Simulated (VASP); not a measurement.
System: WSe₂.

```
Se W
1.0
     3.28200    0.00000    0.00000
    -1.64100    2.84230    0.00000
     0.00000    0.00000   21.35000
Se W
2 1
Cartesian
  1.6410 0.9474 9.0001
  1.6410 0.9474 12.3499
  0.0000 1.8949 10.6750
```

Level of theory: Kohn-Sham DFT of a periodic cell, HSE06, VASP PAW PBE potentials, recommended (VASP 6.6.1).

Predict the valence pseudo-density and electron localisation function between the atoms.

Answer. W–Se (2.53 Å): ρ is about 0.56 e/Å³ halfway; the ELF is about 0.55 at the midpoint.

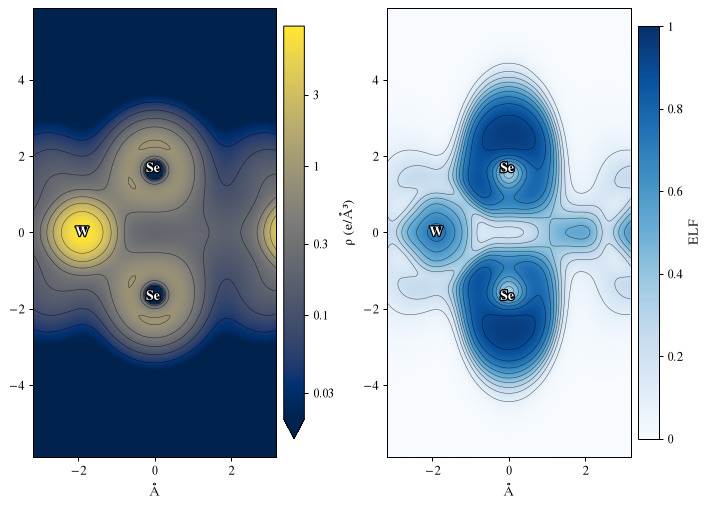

Computed valence pseudo-density and electron localisation function on the (110) plane of the calculation cell, a cut from vacuum to vacuum, in this order. 

The density is the valence pseudo-density of a PAW calculation; it isn't the true density close to the nuclei.

Time and hardware: the VASP run behind this needed 11 min (wall time) on one MPI rank of Intel Xeon Platinum 8559C (Emerald Rapids). The command was `mpirun -np 1 vasp_std > vasp.out`. The host was shared, so the time is rough.
